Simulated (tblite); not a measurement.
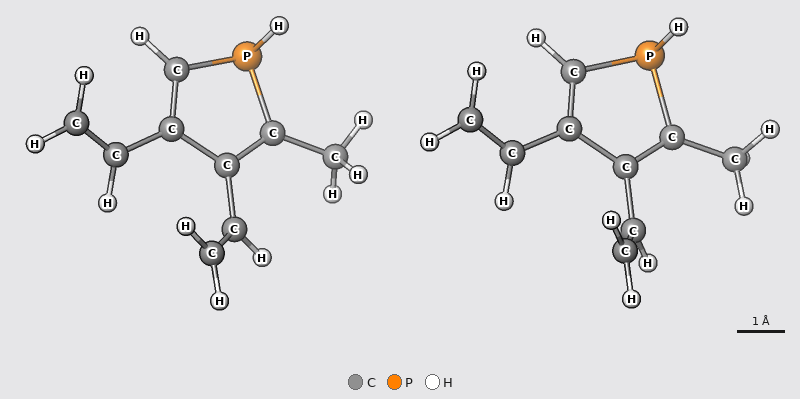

Two geometries of C9H11P, drawn at one scale. One is the start of a relaxation, the other its converged end. Style: ball-and-stick. Shown at a tilt.

Level of theory: tblite 0.8.0, GFN2-xTB geometry optimisation, gas phase. 

Question: Which geometry has the lower energy?

Answer: The left one is the relaxed one. After 156 geometry steps the energy has fallen by 6.32 kcal/mol. An H atom moves most after the best rigid fit: 0.96 Å. By element the largest moves are H 0.96 Å, C 0.33 Å, P 0.08 Å. Some distances before and after: C–P 1.881 → 1.812 Å, C–P 1.862 → 1.794 Å, C–C 1.356 → 1.327 Å, C–C 1.489 → 1.460 Å. Among the angles between lasting bonds that change: C–C–C 130.2° → 126.3°, P–C–C 119.1° → 122.3°, C–C–C 119.9° → 122.7°. Groups turn about C–C by about 50°.
